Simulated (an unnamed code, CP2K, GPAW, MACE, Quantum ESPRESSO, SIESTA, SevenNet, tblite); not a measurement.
**GPAW on random packing of Li52Si48 (at. %) (94 atoms): settings against a plane-wave reference**

Wanted: GPAW inputs and outputs for random packing of Li52Si48 (at. %) (94 atoms), checked against a plane-wave reference.

Program: GPAW 26.7.0. Level of theory: the method is named at each step. Results are calculated unless marked as measured.

**1. Set-up**

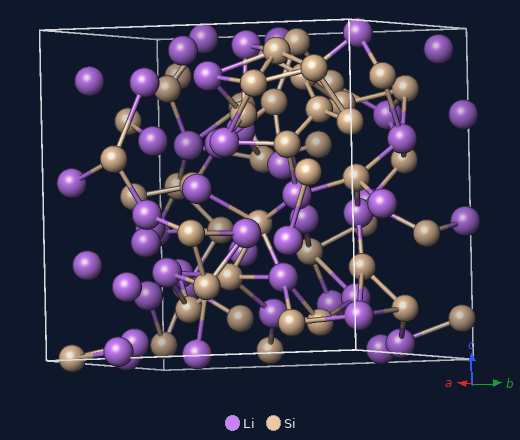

Start, viewed slightly off an axis; lithium purple, silicon light orange. Bonds to atoms that aren't drawn are left out. Some periodic images of atoms are drawn too.

The cell holds 94 atoms: 49 Li and 45 Si. Cell: a = 12.109 Å, b = 12.109 Å, c = 12.109 Å, α = 90.0°, β = 90.0°, γ = 90.0°. 94 atoms (49 Li, 45 Si) packed at random in a cube at 1.5 g/cm³ and pushed apart as soft spheres; a start for melting by ab initio MD, not an equilibrated structure. Then every atom was moved at random, 0.05 Å r.m.s. a Cartesian component.

The yardstick, on the same geometry:

```
method                 : Kohn-Sham DFT, PBE, PAW, plane waves (unnamed code); cutoff 420 eV, Γ point, fermi-dirac smearing of 0.05 eV; PAW set soft_2
r.m.s. force component : 0.9755 eV/Å
longest force          : 8.372 eV/Å
pressure               : 2.158 GPa
SCF cycles             : 9
time                   : 21 s on 4 threads of Arm Neoverse V1, shared host
CPU time               : 74 s
```

**2. PBE, LCAO dzp, h 0.2 Å**

Method: Kohn-Sham DFT, PBE, PAW, atomic orbitals (dzp).

The input, run.py:

```python
import numpy as np
from ase.io import read
from gpaw import GPAW, FermiDirac

atoms = read("structure.xyz")
atoms.calc = GPAW(
    mode="lcao",
    basis="dzp",
    h=0.2,
    xc="PBE",
    kpts={"size": (1, 1, 1), "gamma": True},
    occupations=FermiDirac(0.05),
    maxiter=200,
    symmetry={"point_group": False},
    txt="gpaw.txt",
)
energy = atoms.get_potential_energy(force_consistent=True)
forces = atoms.get_forces()
print(f"energy {energy:.6f} eV")
print("forces (eV/A)")
for i, (a, f) in enumerate(zip(atoms, forces)):
    print(f"{i:4d} {a.symbol:2s} {f[0]:10.5f} {f[1]:10.5f} {f[2]:10.5f}")
print(f"Fermi level {atoms.calc.get_fermi_level():.4f} eV")
for k in range(len(atoms.calc.get_ibz_k_points())):
    for s in range(atoms.calc.get_number_of_spins()):
        e = atoms.calc.get_eigenvalues(kpt=k, spin=s)
        n = np.searchsorted(e, atoms.calc.get_fermi_level())
        print(f"k {k} spin {s} levels about the Fermi level:", np.round(e[max(n - 6, 0):n], 4).tolist(), "|", np.round(e[n:n + 6], 4).tolist())
```

The input, structure.xyz:

```xyz
94
Lattice="12.10910 0.00000 0.00000 0.00000 12.10910 0.00000 0.00000 0.00000 12.10910" Properties=species:S:1:pos:R:3 pbc="T T T"
Li 6.12745 10.18509 11.85021
Li 9.82593 7.05125 4.50810
Li 6.56640 3.48899 11.40580
Li 0.85660 8.83189 0.45143
Li 5.19190 2.63603 3.29779
Li 6.79308 4.92695 7.94078
Li 5.62262 11.64072 7.94006
Li 12.05752 2.80168 0.24230
Li 3.28459 2.38695 8.05776
Li 0.51016 6.80362 2.15578
Li 0.55193 0.01017 5.04768
Li 9.53119 2.48249 0.63113
Li 8.16359 10.76136 1.42052
Li 11.55438 2.99591 2.61641
Li 6.93440 1.16514 0.29813
Li 1.47101 1.53422 2.96903
Li 5.23985 9.71513 5.28768
Li 4.05703 3.35822 11.91257
Li 10.56507 5.96761 10.27954
Li 9.24639 3.70490 3.18905
Li 10.19162 0.94996 3.51297
Li 8.37683 8.52129 5.90948
Li 4.18866 1.16756 5.03412
Li 5.49075 6.87470 7.13759
Li 3.29210 10.52596 0.54394
Li 4.02955 7.14195 5.19819
Li 10.42230 6.50791 7.84040
Li 9.49971 4.91206 0.15403
Li 2.99107 8.70547 2.27215
Li 3.62655 0.81555 2.59450
Li 0.79387 11.31099 11.36439
Li 0.26967 12.02494 8.96073
Li 11.07050 9.15593 4.13828
Li 4.85078 5.04453 4.03584
Li 0.74423 5.05167 11.83471
Li 10.73520 3.53622 10.11170
Li 10.66896 0.58838 6.52777
Li 2.83074 9.17167 5.75315
Li 7.48137 2.22529 4.38810
Li 7.86365 6.46444 11.47131
Li 8.43956 11.87648 5.47283
Li 9.16150 0.79072 10.29637
Li 5.22592 6.31223 1.72022
Li 3.98450 4.70390 8.52069
Li 8.20670 2.86865 8.06175
Li 10.91853 3.59543 5.26927
Li 8.02288 7.78530 2.91079
Li 1.87631 9.67723 8.97478
Li 8.96570 4.83759 6.23134
Si 1.87534 3.74171 1.71489
Si 5.25656 6.52305 9.45575
Si 7.09993 8.38664 10.28268
Si 0.97914 2.70820 5.00711
Si 11.60197 5.56667 4.50071
Si 7.04289 10.34795 6.51675
Si 5.68801 3.44734 6.48261
[... 34 atom lines left out ...]
Si 0.12908 11.75455 1.50855
Si 1.62722 1.41095 10.66836
Si 1.73087 3.93267 9.49935
Si 3.41501 5.46411 0.45227
```

Run with:

```
$ OMP_NUM_THREADS=1 python run.py > output.txt
```

What it wrote:

```text
energy -290.870713 eV
forces (eV/A)
   0 Li   -0.66014    0.25593   -0.65402
   1 Li   -0.06802    0.23151    0.54505
   2 Li    0.05998    0.30999   -0.70032
   3 Li   -0.58135    0.08119   -0.58240
   4 Li    0.01187    0.04387   -0.29583
   5 Li   -0.12579    0.48956    0.61564
   6 Li    0.10013   -0.28691    0.15850
   7 Li    0.25887   -0.76317   -0.32182
   8 Li    0.09824   -0.37023   -1.04078
   9 Li   -0.63786   -0.22505   -0.33740
  10 Li   -1.37210   -0.50414   -0.95286
  11 Li   -0.78549    0.13384    0.37048
  12 Li    0.00837    0.30152   -0.06655
  13 Li    0.33941    0.71117    0.41570
  14 Li   -0.26525   -0.29485    0.10998
  15 Li   -0.16002   -0.32981    0.45824
  16 Li   -1.11292   -0.16335    0.84839
  17 Li   -0.44177   -0.56356    0.83651
  18 Li   -0.01663   -0.15249    0.13286
  19 Li   -0.73381   -0.63560    0.09918
  20 Li    0.31802   -0.34785   -0.49518
  21 Li   -0.04048    0.34294   -0.12197
  22 Li   -0.53050    0.24634    0.99579
  23 Li    0.64009    0.56116   -0.34085
[...]
86 Si   -0.31586   -0.45366   -2.91897
  87 Si   -0.72186    0.17367   -0.28696
  88 Si   -1.92017   -0.11836   -0.09637
  89 Si    5.46811   -2.01281   -4.05277
  90 Si   -0.17500   -0.21060    1.65340
  91 Si    1.36310    0.65582   -0.77141
  92 Si   -0.80338   -0.99223    2.80669
  93 Si   -1.85700    0.25377    0.23907
Fermi level 3.1124 eV
k 0 spin 0 levels about the Fermi level: [2.7997, 2.8476, 2.9008, 2.9941, 3.0157, 3.0322] | [3.1229, 3.1626, 3.224, 3.2406, 3.3558, 3.3717]
```

gpaw.txt:

```text
Input parameters:
  mode=LCAO(),
  basis={'default': 'dzp'},
  h=0.2,
  kpts=MonkhorstPack(size=(1, 1, 1), gamma=True),
  maxiter=200,
  occupations=Occupations(name='fermi-dirac', width=0.05, fixmagmom=False),
  symmetry=Symmetry(point_group=False),
  xc=XC(name='PBE')
Unit cell  # Å
| periodic |         x |         y |         z |   lengths |    angles |
|----------|-----------|-----------|-----------|-----------|-----------|
|      yes | 12.109100 |  0.000000 |  0.000000 | 12.109100 | 90.000000 |
|      yes |  0.000000 | 12.109100 |  0.000000 | 12.109100 | 90.000000 |
|      yes |  0.000000 |  0.000000 | 12.109100 | 12.109100 | 90.000000 |
Number of symmetries: 1
Symmetry operations  # r_c * U_cc + t_c -> r_c
|   | kind |            matrix            |
|---|------|------------------------------|
| 0 |  E   |  1, 0, 0,  0, 1, 0,  0, 0, 1 |
BZ-sampling:
  Number of BZ points: 1
  Number of IBZ points: 1
  Monkhorst-Pack size: [1, 1, 1]
  Monkhorst-Pack shift: [0, 0, 0]
[... lines left out ...]
  Fermi-Dirac:
[... lines left out ...]
    Stencil: 6*3+1=19 point O(h^6) finite-difference Laplacian
xc functional:
  name: PBE with 2 nearest neighbor stencil
interpolation: tri-quintic # 5. degree polynomial
convergence criteria:
- Maximum [total energy] change in last 3 cyles: 0.0005 eV / valence electron
- Maximum integral of absolute [dens]ity change: 0.0001 electrons / valence electron
- Maximum integral of absolute [eigenst]ate change: 4e-08 eV^2 / valence electron
maximum number of iterations: 200
SCF iterations
|iter     |      energy | eigst |  dens |
|---------|-------------|-------|-------|
|iter:   1| -298.749755 |      c|       |
|iter:   2| -296.104057 |      c| -0.88 |
|iter:   3| -300.572216 |      c| -0.93 |
|iter:   4| -294.085300 |      c| -0.95 |
[...]
|iter:   8| -290.836188 |      c| -1.68 |
|iter:   9| -290.732049 |      c| -1.87 |
|iter:  10| -290.755137c|      c| -2.22 |
|iter:  11| -290.713600c|      c| -2.14 |
|iter:  12| -290.711465c|      c| -2.64 |
[...]
|iter:  19| -290.710615c|      c| -3.91 |
|iter:  20| -290.710549c|      c| -3.91 |
|iter:  21| -290.710572c|      c| -4.30c|
Converged in 21 steps
Energy contributions relative to reference atoms: (reference = -364822.094452)
Energy contributions:
  Kinetic:         456.200879
  Coulomb:        -369.883977
  Zero:             -1.539088
  External:          0.000000
  Xc:             -375.328246
  Entropy:          -0.320281
  Spinorbit:         0.000000
  ----------------------------
  Free energy:    -290.870713
  Extrapolated:   -290.710572
dipole moment: (10.104472, 34.761506, -31.949478)  # |e|*Ang
Fermi level: 3.112
Eigenvalues  # (at kpt = [0.000, 0.000, 0.000])
| band index |      eig [eV] | occ [0-2] |
|------------|---------------|-----------|
|          0 |        -9.776 |     2.000 |
|        ... |               |           |
|        106 |         2.701 |     1.999 |
|        107 |         2.725 |     1.999 |
[...]
|        121 |         3.467 |     0.002 |
|        ... |               |           |
|        141 |         4.498 |     0.000 |
Gap: 0.091 eV
Transition (v -> c):
  (s=0, k=0, n=113, [0.00, 0.00, 0.00]) -> (s=0, k=0, n=114, [0.00, 0.00, 0.00])
No difference between direct/indirect transitions
```

Banners, paths, timers and routine set-up lines are dropped from the logs unmarked, and long logs keep their key lines alone; longer cuts are marked.

Against the reference:

```yaml
r_m_s_force_component: 1.047 eV/Å
r_m_s_difference_of_force_components: 90.3 meV/Å
longest_difference_of_force_vectors: 448.6 meV/Å
force_difference_over_r_m_s_force: 9.257 %
slope_of_forces_against_the_reference_s: 1.071
correlation_of_force_components: 0.9985
```

Length of the force difference by element (eV/Å):

| element | atoms | mean | most |
| --- | --- | --- | --- |
| Li | 49 | 0.074 | 0.19 |
| Si | 45 | 0.18 | 0.45 |

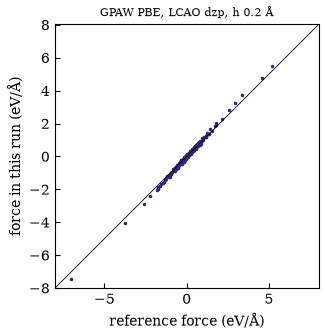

Force components against those of the reference; the line marks equality.

Local excerpt of 9 atoms (numbers count through the whole input) about Li35, picked at random; x, y, z are measured from there.

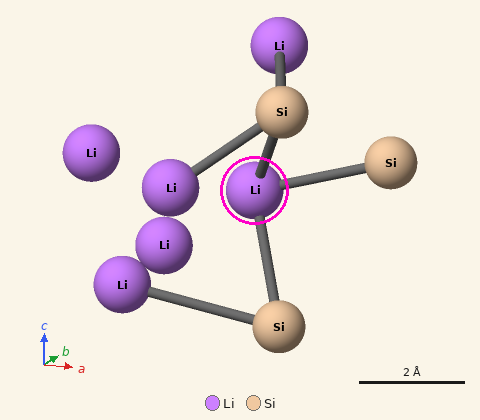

The atoms of the table, within 3.4 Å (arrows a, b, c point along x, y, z); some may hide others; the central atom is ringed.

| atom | x | y | z | distance (Å) | Fx | Fy | Fz (eV/Å) |
| --- | --- | --- | --- | --- | --- | --- | --- |
| Li35 | 0.00 | 0.00 | 0.00 | 0.00 | 0.33 | 0.55 | -0.31 |
| Li8 | -0.80 | -2.25 | 0.52 | 2.44 | 0.26 | -0.76 | -0.32 |
| Si50 | 1.13 | -1.31 | 1.99 | 2.64 | 1.37 | 0.47 | -0.06 |
| Si93 | 0.99 | -1.12 | -2.34 | 2.77 | -0.80 | -0.99 | 2.81 |
| Si94 | 2.67 | 0.41 | 0.73 | 2.80 | -1.86 | 0.25 | 0.24 |
| Li19 | -2.29 | 0.92 | -1.56 | 2.91 | -0.02 | -0.15 | 0.13 |
| Li10 | -0.23 | 1.75 | 2.43 | 3.00 | -0.64 | -0.23 | -0.34 |
| Li36 | -2.12 | -1.52 | -1.72 | 3.12 | 0.26 | -0.63 | -0.69 |
| Li28 | -3.35 | -0.14 | 0.43 | 3.38 | 0.17 | -0.11 | 0.89 |

Atoms are counted from 1 here, from 0 in the log.

Forces lie 9.3 % from the reference's.

**3. LDA, LCAO dzp, h 0.2 Å**

Method: Kohn-Sham DFT, LDA, PAW, atomic orbitals (dzp).

run.py: that of step 2 with these lines changed.

```diff
@@ -9,3 +9,3 @@
     h=0.2,
-    xc="PBE",
+    xc="LDA",
     kpts={"size": (1, 1, 1), "gamma": True},
```

structure.xyz is that of step 2.

What it wrote:

```text
energy -322.876850 eV
forces (eV/A)
   0 Li   -0.62713    0.23102   -0.64085
   1 Li   -0.07493    0.15123    0.50953
   2 Li    0.04511    0.30149   -0.66328
   3 Li   -0.59204    0.09251   -0.59225
   4 Li    0.05027    0.04689   -0.31098
   5 Li   -0.15466    0.49337    0.59130
   6 Li    0.09270   -0.26668    0.15831
   7 Li    0.28709   -0.77952   -0.29816
   8 Li    0.07338   -0.36595   -0.98619
   9 Li   -0.62874   -0.26164   -0.24672
  10 Li   -1.26259   -0.47631   -0.87827
  11 Li   -0.73998    0.07700    0.35820
  12 Li   -0.01145    0.25330   -0.07485
  13 Li    0.36356    0.72652    0.41879
  14 Li   -0.28672   -0.31845    0.11386
  15 Li   -0.14357   -0.31421    0.41340
  16 Li   -1.02200   -0.10148    0.80893
  17 Li   -0.46871   -0.54174    0.79121
  18 Li   -0.03540   -0.03116    0.09972
  19 Li   -0.73947   -0.50844    0.05026
  20 Li    0.33552   -0.33376   -0.50492
  21 Li   -0.07200    0.31122   -0.10147
  22 Li   -0.51612    0.20621    1.00539
  23 Li    0.64347    0.53923   -0.26579
[...]
86 Si   -0.39098   -0.44091   -2.67648
  87 Si   -0.63992    0.17501   -0.27486
  88 Si   -1.80890   -0.08269   -0.10597
  89 Si    5.22922   -1.89511   -3.81180
  90 Si   -0.15584   -0.08193    1.43432
  91 Si    1.38472    0.61785   -0.66324
  92 Si   -0.72529   -0.95652    2.59402
  93 Si   -1.76832    0.22978    0.22538
Fermi level 2.9399 eV
k 0 spin 0 levels about the Fermi level: [2.6357, 2.679, 2.7331, 2.8227, 2.8444, 2.8578] | [2.9518, 2.9889, 3.0508, 3.0667, 3.1815, 3.1973]
```

gpaw.txt:

```text
Input parameters:
  mode=LCAO(),
  basis={'default': 'dzp'},
  h=0.2,
  kpts=MonkhorstPack(size=(1, 1, 1), gamma=True),
  maxiter=200,
  occupations=Occupations(name='fermi-dirac', width=0.05, fixmagmom=False),
  symmetry=Symmetry(point_group=False),
  xc=XC(name='LDA')
Unit cell  # Å
| periodic |         x |         y |         z |   lengths |    angles |
[... lines left out ...]
  Fermi-Dirac:
[... lines left out ...]
convergence criteria:
- Maximum [total energy] change in last 3 cyles: 0.0005 eV / valence electron
[... lines left out ...]
Converged in 21 steps
[... lines left out ...]
  Free energy:    -322.876850
  Extrapolated:   -322.715352
dipole moment: (10.155163, 34.714880, -31.997093)  # |e|*Ang
Fermi level: 2.940
Eigenvalues  # (at kpt = [0.000, 0.000, 0.000])
| band index |      eig [eV] | occ [0-2] |
|------------|---------------|-----------|
|          0 |        -9.910 |     2.000 |
|        ... |               |           |
|        106 |         2.535 |     1.999 |
|        107 |         2.558 |     1.999 |
[...]
|        121 |         3.290 |     0.002 |
|        ... |               |           |
|        141 |         4.307 |     0.000 |
Gap: 0.094 eV
Transition (v -> c):
  (s=0, k=0, n=113, [0.00, 0.00, 0.00]) -> (s=0, k=0, n=114, [0.00, 0.00, 0.00])
No difference between direct/indirect transitions
```

Compared with the plane-wave run:

```
r.m.s. force component                  : 0.9877 eV/Å
r.m.s. difference of force components   : 25.28 meV/Å
longest difference of force vectors     : 133.1 meV/Å
force difference over r.m.s. force      : 2.591 %
slope of forces against the reference's : 1.012
correlation of force components         : 0.9998
```

Against the first run (9.3 %), the force difference from the reference is 2.6 %; another functional landing nearer a PBE reference means that errors partly cancel.

**4. The ladder**

Differences are against the plane-wave reference, forces as r.m.s. over components; share is that over the reference's r.m.s. force, slope the least-squares factor from reference forces to these. Total energies of different programs have different zeros and aren't compared.

| run | Δ force, r.m.s. (meV/Å) | share (%) | slope | cores | CPU time | memory (GiB) |
| --- | --- | --- | --- | --- | --- | --- |
| reference | - | - | - | 4 | 74 s | 1.7 |
| GPAW PBE, LCAO dzp, h 0.2 Å | 90.3 | 9.26 | 1.071 | 1 | - | - |
| GPAW LDA, LCAO dzp, h 0.2 Å | 25.3 | 2.59 | 1.012 | 1 | - | - |

CPU time is summed over cores on a shared host, where runs went side by side, so it is rough. Memory under MPI is the largest rank's times the ranks.

**5. Outcome**

| Quantity | Value |
| --- | --- |
| nearest in forces | GPAW LDA, LCAO dzp, h 0.2 Å, 2.6 % |

The PBE run in local orbitals differs by 9.3 % (GPAW PBE, LCAO dzp, h 0.2 Å); basis, grid and potentials can all enter. Rows with another functional or a dispersion term differ by 2.6 % (GPAW LDA, LCAO dzp, h 0.2 Å), which mixes the change of model with differences of basis and potentials. The potentials hold different valence shells: 327 electrons in the reference, 229 in GPAW; this bears on differences. The electron count is odd in these runs, and they have no spin polarisation, so the unpaired electron is spread evenly over both spins. The reference's pressure of 2.2 GPa belongs to a cell and atoms that aren't relaxed at this level. The electron count is odd and the run has no spin polarisation, so levels at the top are partly filled by construction. The electronic-structure runs sample only Γ, in a cell whose shortest periodic width is 12 Å, which is coarse for a cell with partly filled levels.

[Also dropped from logs without a mark: logging warnings of Python, and SIESTA's first energy breakdown and zero terms.]

[Logs are printed without paths, hosts, clocks, repeated set-up lines and the standing remarks that a program may print on its own settings, such as how far it seeks lower states.]

[Hosts, paths, dates, database ids (printed as entryN), source tags and the programs' standing remarks are cut or masked in the printed files.]

[This study's Quantum ESPRESSO runs used version 7.5.]
